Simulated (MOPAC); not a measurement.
Saddle-point search of Si₂NH₆

- system: Si₂NH₆, multiplicity 2
- method: AM1, unrestricted (MOPAC 23.2.5)

The geometry was optimised with AM1.

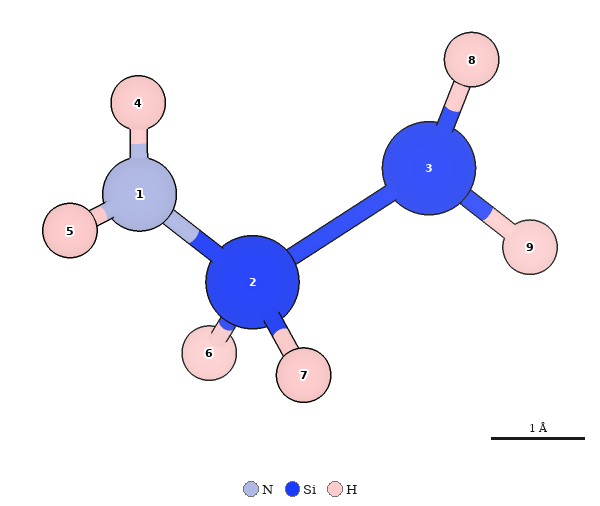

Fig. 1: The starting structure (ball-and-stick view, seen at a tilt; atoms are numbered from 1 in the order of the input).

Summary:

```json
{"quantity": "outcome", "value": "converged"}
{"quantity": "heat of formation", "value": "14.46 kcal/mol"}
{"quantity": "basis functions", "value": "18"}
{"quantity": "largest force", "value": "0.003 eV/Å"}
{"quantity": "⟨S²⟩", "value": "0.813"}
{"quantity": "dipole moment", "value": "1.11 D"}
{"quantity": "hardware", "value": "1 thread of Arm Neoverse N1, 90 GiB of memory available, shared host"}
{"quantity": "peak memory", "value": "0.12 GiB"}
```

Remarks:

MOPAC's energies along a path are heats of formation.

The input (calc.mop):
```
UHF GNORM=0.1 CYCLES=150 TS AM1 AUX(PRECISION=6) T=10M THREADS=1
H6NSi2, AM1

N      0.000000 1     0.000000 1     0.000000 1
Si     1.695740 1     0.000000 1     0.000000 1
Si     2.743800 1     2.190510 1     0.000000 1
H     -0.560490 1     0.803030 1    -0.072370 1
H     -0.529580 1    -0.818510 1     0.129100 1
H      2.277410 1    -0.633200 1    -1.193730 1
H      2.257640 1    -0.729730 1     1.147670 1
H      2.107770 1     3.242140 1     0.788160 1
H      4.197300 1     2.155990 1     0.137740 1
```

Run as:
```bash
mopac calc.mop
```

What the program printed:
```
MOPAC v23.2.5
AM1 CALCULATION RESULTS

 *  AM1        - The AM1 Hamiltonian to be used
 *  UHF        - UNRESTRICTED HARTREE-FOCK CALCULATION
 *  TS         - USE EF ROUTINE FOR TS SEARCH
 *  THREADS=1  - MULTI-THREADING NOT USED
 *  CYCLES=    - DO A MAXIMUM OF 150 STEPS
 *  GNORM      - EXIT WHEN GRADIENT NORM DROPS BELOW 0.100
 *  AUX        - OUTPUT AUXILIARY INFORMATION
UHF GNORM=0.1 CYCLES=150 TS AM1 AUX(PRECISION=6) T=10M THREADS=1
 H6NSi2, AM1

   ATOM   CHEMICAL          X               Y               Z
  NUMBER   SYMBOL      (ANGSTROMS)     (ANGSTROMS)     (ANGSTROMS)

     1       N          0.00000000  *   0.00000000  *   0.00000000  *
     2      Si          1.69574000  *   0.00000000  *   0.00000000  *
     3      Si          2.74380000  *   2.19051000  *   0.00000000  *
     4       H         -0.56049000  *   0.80303000  *  -0.07237000  *
     5       H         -0.52958000  *  -0.81851000  *   0.12910000  *
     6       H          2.27741000  *  -0.63320000  *  -1.19373000  *
     7       H          2.25764000  *  -0.72973000  *   1.14767000  *
     8       H          2.10777000  *   3.24214000  *   0.78816000  *
     9       H          4.19730000  *   2.15599000  *   0.13774000  *

          CARTESIAN COORDINATES

    NO.       ATOM           X           Y           Z

     1         N          0.0000      0.0000      0.0000
     2        Si          1.6957      0.0000      0.0000
     3        Si          2.7438      2.1905      0.0000
     4         H         -0.5605      0.8030     -0.0724
     5         H         -0.5296     -0.8185      0.1291
     6         H          2.2774     -0.6332     -1.1937
     7         H          2.2576     -0.7297      1.1477
     8         H          2.1078      3.2421      0.7882
     9         H          4.1973      2.1560      0.1377

           Empirical Formula: H6 N Si2  =     9 atoms

      MOLECULAR POINT GROUP   :   C1

          UHF CALCULATION, NO. OF ALPHA ELECTRONS =   10
                           NO. OF BETA  ELECTRONS =    9

          Transition state refinement using EF

          HESSIAN CALCULATED NUMERICALLY

 CYCLE:     1 TIME:   0.043 TIME LEFT: 10.00M  GRAD.:     2.562 HEAT:  14.43469
 CYCLE:     2 TIME:   0.004 TIME LEFT: 10.00M  GRAD.:     5.206 HEAT:  14.47158
 CYCLE:     3 TIME:   0.004 TIME LEFT: 10.00M  GRAD.:    10.827 HEAT:  14.51262
 CYCLE:     4 TIME:   0.000 TIME LEFT: 10.00M  GRAD.:     5.459 HEAT:  14.47449
 CYCLE:     5 TIME:   0.004 TIME LEFT: 10.00M  GRAD.:     1.822 HEAT:  14.46218
 CYCLE:     6 TIME:   0.004 TIME LEFT: 10.00M  GRAD.:     5.597 HEAT:  14.46796
 CYCLE:     6 TIME:   0.004 TIME LEFT: 10.00M  GRAD.:     3.155 HEAT:  14.46189
 CYCLE:     6 TIME:   0.000 TIME LEFT: 10.00M  GRAD.:     1.730 HEAT:  14.46064
 CYCLE:     6 TIME:   0.004 TIME LEFT: 10.00M  GRAD.:     0.864 HEAT:  14.46059
 CYCLE:     6 TIME:   0.000 TIME LEFT: 10.00M  GRAD.:     0.393 HEAT:  14.46083
 CYCLE:     7 TIME:   0.004 TIME LEFT: 10.00M  GRAD.:     0.857 HEAT:  14.46207
 CYCLE:     8 TIME:   0.000 TIME LEFT: 10.00M  GRAD.:     1.189 HEAT:  14.46594
 CYCLE:     9 TIME:   0.004 TIME LEFT: 10.00M  GRAD.:     0.863 HEAT:  14.46469
 CYCLE:     9 TIME:   0.000 TIME LEFT: 10.00M  GRAD.:     0.473 HEAT:  14.46488
 CYCLE:    10 TIME:   0.004 TIME LEFT: 10.00M  GRAD.:     2.308 HEAT:  14.45245
 CYCLE:    11 TIME:   0.004 TIME LEFT: 10.00M  GRAD.:     3.232 HEAT:  14.45871
 CYCLE:    12 TIME:   0.000 TIME LEFT: 10.00M  GRAD.:     1.783 HEAT:  14.45978
 CYCLE:    13 TIME:   0.004 TIME LEFT: 10.00M  GRAD.:     0.923 HEAT:  14.45840
 CYCLE:    14 TIME:   0.000 TIME LEFT: 10.00M  GRAD.:     0.997 HEAT:  14.45828
 CYCLE:    15 TIME:   0.004 TIME LEFT: 10.00M  GRAD.:     0.182 HEAT:  14.45746
 CYCLE:    16 TIME:   0.004 TIME LEFT: 10.00M  GRAD.:     0.443 HEAT:  14.45766
 CYCLE:    17 TIME:   0.000 TIME LEFT: 10.00M  GRAD.:     2.818 HEAT:  14.46425
 CYCLE:    18 TIME:   0.012 TIME LEFT: 10.00M  GRAD.:     1.813 HEAT:  14.46110
 CYCLE:    19 TIME:   0.004 TIME LEFT: 10.00M  GRAD.:     0.640 HEAT:  14.45754
 CYCLE:    20 TIME:   0.000 TIME LEFT: 10.00M  GRAD.:     0.182 HEAT:  14.45744
 CYCLE:    21 TIME:   0.004 TIME LEFT: 10.00M  GRAD.:     0.563 HEAT:  14.45748
 CYCLE:    22 TIME:   0.000 TIME LEFT: 10.00M  GRAD.:     0.338 HEAT:  14.45801
 CYCLE:    22 TIME:   0.004 TIME LEFT: 10.00M  GRAD.:     0.154 HEAT:  14.45767
 CYCLE:    23 TIME:   0.000 TIME LEFT: 10.00M  GRAD.:     0.685 HEAT:  14.45801
 CYCLE:    24 TIME:   0.004 TIME LEFT: 10.00M  GRAD.:     0.307 HEAT:  14.45765
 CYCLE:    25 TIME:   0.000 TIME LEFT: 10.00M  GRAD.:     0.163 HEAT:  14.45764
 CYCLE:    26 TIME:   0.004 TIME LEFT: 10.00M  GRAD.:     0.095 HEAT:  14.45753

     GRADIENT =  0.09458 IS LESS THAN CUTOFF =  0.10000

 -------------------------------------------------------------------------------
 UHF GNORM=0.1 CYCLES=150 TS AM1 AUX(PRECISION=6) T=10M THREADS=1
 H6NSi2, AM1

     GEOMETRY OPTIMISED USING EIGENVECTOR FOLLOWING (TS).
     SCF FIELD WAS ACHIEVED

                              AM1 CALCULATION

          FINAL HEAT OF FORMATION =         14.45753 KCAL/MOL =      60.49031 KJ/MOL

          COSMO AREA              =        127.47 SQUARE ANGSTROMS
          COSMO VOLUME            =        121.32 CUBIC ANGSTROMS

          GRADIENT NORM           =          0.09458          =       0.03153 PER ATOM
          IONIZATION POTENTIAL    =          9.007260 EV
          ALPHA SOMO LUMO (EV)    =         -9.007 -0.876
          BETA  SOMO LUMO (EV)    =         -9.714 -1.129
          NO. OF ALPHA ELECTRONS  =         10
          NO. OF BETA  ELECTRONS  =          9
          MOLECULAR WEIGHT        =         76.2251         POINT GROUP:  C1

          MOLECULAR DIMENSIONS (Angstroms)

            Atom       Atom       Distance
            H     9    H     5     5.57544
            H     8    H     6     3.81150
            H     6    H     7     2.16231

          SCF CALCULATIONS        =         63

          WALL-CLOCK TIME         =      0.137 SECONDS
          COMPUTATION TIME        =      0.137 SECONDS

   ATOM   CHEMICAL          X               Y               Z
  NUMBER   SYMBOL      (ANGSTROMS)     (ANGSTROMS)     (ANGSTROMS)

     1       N          0.00357873  *   0.00944740  *   0.04511608  *
     2      Si          1.69796858  *  -0.00370923  *  -0.02451159  *
     3      Si          2.76565179  *   2.17619243  *  -0.00539796  *
     4       H         -0.55037982  *   0.81758918  *   0.10723744  *
     5       H         -0.53193911  *  -0.81511030  *   0.02297100  *
     6       H          2.21781807  *  -0.63701840  *  -1.24690636  *
     7       H          2.30858095  *  -0.74221095  *   1.09275886  *
     8       H          2.00000778  *   3.29329576  *   0.54032650  *
     9       H          4.16550651  *   2.16311545  *   0.40988180  *

                             CARTESIAN COORDINATES

   1    N        0.003578729     0.009447397     0.045116075
   2   Si        1.697968584    -0.003709235    -0.024511590
   3   Si        2.765651788     2.176192426    -0.005397963
   4    H       -0.550379824     0.817589183     0.107237444
   5    H       -0.531939110    -0.815110295     0.022970997
   6    H        2.217818067    -0.637018397    -1.246906355
   7    H        2.308580949    -0.742210952     1.092758863
   8    H        2.000007785     3.293295762     0.540326504
   9    H        4.165506506     2.163115454     0.409881804

           Empirical Formula: H6 N Si2  =     9 atoms

      MOLECULAR POINT GROUP   :   C1

          ALPHA EIGENVALUES
 -32.41991 -16.90400 -16.41557 -14.79049 -13.82774 -13.01117 -12.36432 -10.59562
  -9.77338  -9.00726  -0.87563   1.54593   1.78450   1.86057   1.96100   2.22233
   5.48301   6.36237

           BETA EIGENVALUES
 -32.41656 -16.91450 -16.46598 -14.33919 -13.78043 -12.94799 -12.30894 -10.16939
  -9.71415  -1.12898  -0.45652   1.56930   1.79619   1.95789   2.17687   2.37904
   5.46652   6.35887

              NET ATOMIC CHARGES AND DIPOLE CONTRIBUTIONS

  ATOM NO.   TYPE          CHARGE      No. of ELECS.   s-Pop       p-Pop
    1          N          -0.705872        5.7059     1.48103     4.22484
    2         Si           0.835824        3.1642     0.83423     2.32994
    3         Si           0.113054        3.8869     0.99537     2.89158
    4          H           0.189909        0.8101     0.81009
    5          H           0.190463        0.8095     0.80954
    6          H          -0.200950        1.2009     1.20095
    7          H          -0.203684        1.2037     1.20368
    8          H          -0.112337        1.1123     1.11234
    9          H          -0.106408        1.1064     1.10641
 DIPOLE           X         Y         Z       TOTAL
 POINT-CHG.    -0.290    -0.407    -0.502     0.708
 HYBRID        -0.812     0.251     0.522     0.997
 SUM           -1.102    -0.156     0.020     1.113

          ATOMIC ORBITAL ELECTRON POPULATIONS

     Atom    s        px        py        pz
    1  N   1.48103   1.18314   1.11774   1.92397
    2 Si   0.83423   0.64814   0.86068   0.82113
    3 Si   0.99537   0.93221   1.00613   0.95324
    4  H   0.81009
    5  H   0.80954
    6  H   1.20095
    7  H   1.20368
    8  H   1.11234
    9  H   1.10641

                    (SZ)    =    0.500000
                    (S**2)  =    0.812550

          ATOMIC ORBITAL SPIN POPULATIONS

    Atom   Total    s     px     py     pz
         Atomic
    1  N  0.0060  0.001  0.005  0.001 -0.001
    2 Si -0.2431 -0.048 -0.025 -0.151 -0.019
    3 Si  1.3686  0.236  0.104  0.187  0.841
    4  H -0.0017 -0.002
    5  H -0.0053 -0.005
    6  H  0.0185  0.019
    7  H  0.0238  0.024
    8  H -0.0832 -0.083
    9  H -0.0835 -0.083

 *                    *
 * JOB ENDED NORMALLY *
 *                    *

 TOTAL JOB TIME:             0.14 SECONDS

 == MOPAC DONE ==
```

Trajectory as extended XYZ (Å, eV, eV/Å), 12 of the 32 frames kept, from step=0 to step=31:
```
9
Properties=species:S:1:pos:R:3:forces:R:3 step=0 energy=0.62595
N     0.0000    0.0000    0.0000   -0.0054   0.0190   0.0787
Si    1.6957    0.0000    0.0000   -0.0082  -0.0050  -0.0480
Si    2.7438    2.1905    0.0000    0.0062  -0.0045   0.0222
H    -0.5605    0.8030   -0.0724    0.0002  -0.0063  -0.0501
H    -0.5296   -0.8185    0.1291    0.0074  -0.0053  -0.0015
H     2.2774   -0.6332   -1.1937   -0.0020   0.0016  -0.0047
H     2.2576   -0.7297    1.1477    0.0062  -0.0030   0.0064
H     2.1078    3.2421    0.7882   -0.0054   0.0034  -0.0031
H     4.1973    2.1560    0.1387    0.0009   0.0001   0.0001
9
Properties=species:S:1:pos:R:3:forces:R:3 step=3 energy=0.62767
N     0.0025    0.0089    0.0287    0.0445  -0.1462  -0.0280
Si    1.6979   -0.0023   -0.0157   -0.0011   0.0017   0.0087
Si    2.7547    2.1834   -0.0068    0.0413   0.0319   0.0232
H    -0.5544    0.8118    0.0831   -0.0633   0.1220   0.0252
H    -0.5313   -0.8167   -0.0182    0.0232   0.0163  -0.0016
H     2.2309   -0.6852   -1.2059    0.0025   0.0118   0.0077
H     2.2998   -0.6914    1.1373   -0.0063  -0.0079   0.0009
H     2.0358    3.2595    0.6753    0.0308  -0.0333  -0.0244
H     4.1910    2.1588    0.2768   -0.0716   0.0037  -0.0118
9
Properties=species:S:1:pos:R:3:forces:R:3 step=6 energy=0.62713
N     0.0014    0.0056    0.0239   -0.0346  -0.0899  -0.0119
Si    1.6968   -0.0013   -0.0085   -0.0015   0.0009   0.0019
Si    2.7530    2.1844   -0.0065    0.0018  -0.0015  -0.0018
H    -0.5568    0.8112    0.0741   -0.0118   0.0066   0.0087
H    -0.5309   -0.8229   -0.0163    0.0465   0.0826   0.0013
H     2.2443   -0.6638   -1.2029   -0.0014  -0.0025  -0.0011
H     2.2881   -0.7076    1.1396    0.0014   0.0013   0.0018
H     2.0551    3.2649    0.6840   -0.0028   0.0021  -0.0001
H     4.1905    2.1564    0.2483    0.0023   0.0004   0.0012
9
Properties=species:S:1:pos:R:3:forces:R:3 step=8 energy=0.62707
N     0.0017    0.0060    0.0230   -0.0071  -0.0267   0.0012
Si    1.6971   -0.0017   -0.0104   -0.0007   0.0022   0.0030
Si    2.7531    2.1842   -0.0059    0.0016   0.0005  -0.0029
H    -0.5559    0.8122    0.0726   -0.0060   0.0077   0.0044
H    -0.5309   -0.8207   -0.0066    0.0120   0.0177  -0.0054
H     2.2432   -0.6670   -1.2038   -0.0001  -0.0004  -0.0015
H     2.2892   -0.7053    1.1389    0.0005  -0.0015   0.0015
H     2.0519    3.2636    0.6834   -0.0001  -0.0001  -0.0015
H     4.1901    2.1572    0.2525   -0.0001   0.0005   0.0012
9
Properties=species:S:1:pos:R:3:forces:R:3 step=11 energy=0.62730
N     0.0005    0.0037    0.0193   -0.0198   0.0163   0.0068
Si    1.6961   -0.0004   -0.0067   -0.0005  -0.0018  -0.0034
Si    2.7518    2.1856   -0.0047   -0.0010   0.0045   0.0063
H    -0.5599    0.8105    0.0408    0.0174  -0.0333  -0.0034
H    -0.5290   -0.8254    0.0140    0.0050   0.0186  -0.0003
H     2.2510   -0.6567   -1.2011   -0.0012  -0.0016  -0.0008
H     2.2812   -0.7118    1.1418    0.0013   0.0019  -0.0018
H     2.0661    3.2612    0.7065    0.0028  -0.0048  -0.0048
H     4.1942    2.1564    0.2226   -0.0040   0.0001   0.0016
9
Properties=species:S:1:pos:R:3:forces:R:3 step=14 energy=0.62672
N     0.0037    0.0089    0.0306   -0.0321   0.0497  -0.0200
Si    1.6990   -0.0056   -0.0099   -0.0022  -0.0037  -0.0107
Si    2.7508    2.1825   -0.0021    0.0217   0.0092   0.0149
H    -0.5497    0.8209   -0.0027    0.0242  -0.0591  -0.0003
H    -0.5337   -0.8141    0.0608    0.0068   0.0052   0.0225
H     2.2469   -0.6366   -1.2215   -0.0036   0.0047   0.0030
H     2.2864   -0.7459    1.1190   -0.0039   0.0053  -0.0035
H     2.0440    3.2706    0.6690    0.0049  -0.0116  -0.0060
H     4.1879    2.1636    0.2610   -0.0159   0.0004   0.0003
9
Properties=species:S:1:pos:R:3:forces:R:3 step=17 energy=0.62697
N     0.0025    0.0077    0.0367   -0.0137   0.0059   0.0014
Si    1.6975   -0.0026   -0.0192   -0.0010   0.0005   0.0015
Si    2.7610    2.1794   -0.0058    0.0035   0.0115   0.0087
H    -0.5538    0.8156    0.0872    0.0111  -0.0189  -0.0005
H    -0.5309   -0.8185    0.0178    0.0042   0.0124  -0.0008
H     2.2282   -0.6469   -1.2310    0.0000   0.0003  -0.0005
H     2.3007   -0.7289    1.1101   -0.0001  -0.0007  -0.0004
H     2.0186    3.2834    0.5981    0.0098  -0.0127  -0.0071
H     4.1781    2.1586    0.3492   -0.0138   0.0016  -0.0023
9
Properties=species:S:1:pos:R:3:forces:R:3 step=20 energy=0.62694
N     0.0038    0.0098    0.0446   -0.0010  -0.0019   0.0002
Si    1.6982   -0.0041   -0.0238   -0.0005   0.0012   0.0009
Si    2.7649    2.1763   -0.0051   -0.0110   0.0082   0.0009
H    -0.5500    0.8184    0.1020   -0.0003   0.0005  -0.0002
H    -0.5320   -0.8146    0.0254    0.0003   0.0000   0.0004
H     2.2192   -0.6363   -1.2462    0.0004  -0.0005  -0.0011
H     2.3073   -0.7441    1.0934    0.0000   0.0006  -0.0004
H     2.0007    3.2932    0.5447    0.0064  -0.0088  -0.0033
H     4.1663    2.1636    0.4036    0.0058   0.0007   0.0027
9
Properties=species:S:1:pos:R:3:forces:R:3 step=23 energy=0.62694
N     0.0036    0.0094    0.0451    0.0058   0.0003  -0.0011
Si    1.6980   -0.0039   -0.0239    0.0004   0.0004  -0.0014
Si    2.7649    2.1765   -0.0054    0.0168  -0.0089   0.0005
H    -0.5505    0.8180    0.0966   -0.0037   0.0067  -0.0004
H    -0.5318   -0.8151    0.0305   -0.0025  -0.0073   0.0020
H     2.2193   -0.6343   -1.2472    0.0000   0.0002   0.0001
H     2.3071   -0.7454    1.0923    0.0000   0.0006  -0.0007
H     2.0025    3.2925    0.5454   -0.0076   0.0089   0.0042
H     4.1665    2.1635    0.4058   -0.0091  -0.0008  -0.0033
9
Properties=species:S:1:pos:R:3:forces:R:3 step=25 energy=0.62694
N     0.0039    0.0098    0.0491   -0.0037   0.0056  -0.0019
Si    1.6980   -0.0043   -0.0263    0.0008   0.0025  -0.0022
Si    2.7672    2.1751   -0.0052    0.0152  -0.0058   0.0040
H    -0.5499    0.8190    0.1006    0.0027  -0.0048  -0.0025
H    -0.5318   -0.8148    0.0379   -0.0003  -0.0008   0.0038
H     2.2158   -0.6269   -1.2550   -0.0009  -0.0007  -0.0008
H     2.3094   -0.7531    1.0836    0.0021  -0.0005   0.0010
H     1.9956    3.2973    0.5198   -0.0063   0.0061   0.0027
H     4.1607    2.1656    0.4331   -0.0096  -0.0016  -0.0040
9
Properties=species:S:1:pos:R:3:forces:R:3 step=28 energy=0.62696
N     0.0032    0.0089    0.0404    0.0040  -0.0057   0.0002
Si    1.6979   -0.0032   -0.0217   -0.0009  -0.0022   0.0011
Si    2.7629    2.1781   -0.0058   -0.0014   0.0120   0.0076
H    -0.5517    0.8167    0.0963   -0.0027   0.0052   0.0014
H    -0.5317   -0.8161    0.0194    0.0010  -0.0001  -0.0013
H     2.2233   -0.6444   -1.2376   -0.0002   0.0012   0.0010
H     2.3049   -0.7333    1.1032   -0.0016  -0.0001  -0.0015
H     2.0082    3.2865    0.5745    0.0136  -0.0137  -0.0070
H     4.1730    2.1596    0.3754   -0.0119   0.0034  -0.0014
9
Properties=species:S:1:pos:R:3:forces:R:3 step=31 energy=0.62694
N     0.0036    0.0094    0.0451    0.0000  -0.0024   0.0008
Si    1.6980   -0.0037   -0.0245   -0.0001  -0.0003  -0.0002
Si    2.7657    2.1762   -0.0054   -0.0012   0.0005  -0.0012
H    -0.5504    0.8176    0.1072   -0.0004   0.0004   0.0002
H    -0.5319   -0.8151    0.0230    0.0009   0.0018  -0.0009
H     2.2178   -0.6370   -1.2469    0.0000   0.0002   0.0002
H     2.3086   -0.7422    1.0928    0.0000  -0.0004   0.0003
H     2.0000    3.2933    0.5403    0.0010  -0.0004   0.0004
H     4.1655    2.1631    0.4099   -0.0002   0.0005   0.0005
```

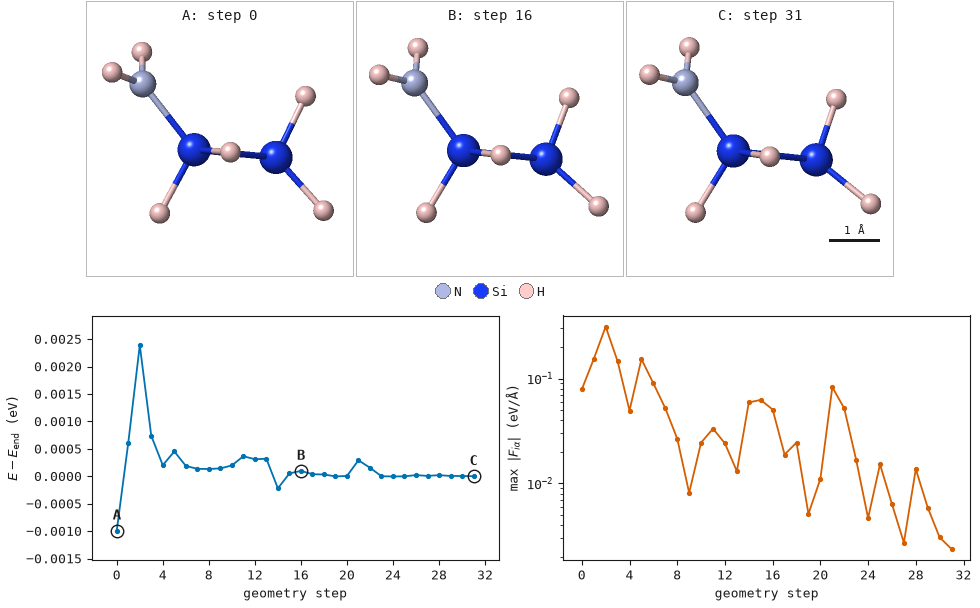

Fig. 2: Frames of the saddle-point search (ball-and-stick view, seen at a tilt) above the curves, on which the letters mark them (steps are counted from 0).

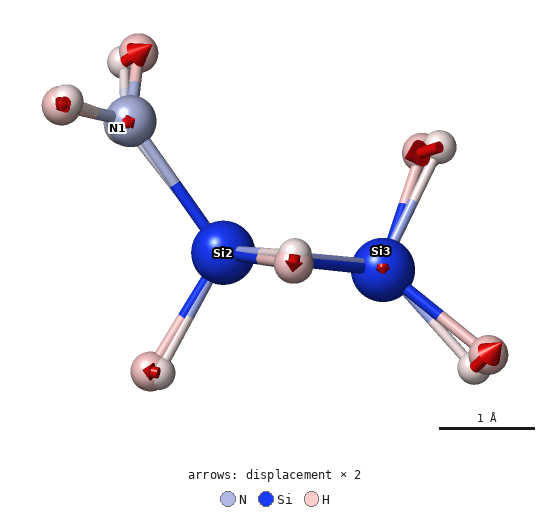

Fig. 3: Start (faint) and end (solid) with the displacements as red arrows, magnified 2 times (ball-and-stick view, seen at a tilt). The two geometries are laid on each other by the best rigid fit. After 31 geometry steps the energy has risen by 0.001 eV. The largest force component goes from 0.079 to 0.0024 eV/Å. The largest move after the best rigid fit is that of H8, 0.26 Å. By element the largest moves are H 0.26 Å, N 0.06 Å, Si 0.05 Å. (Atoms are counted from 1 in the order of the input.)
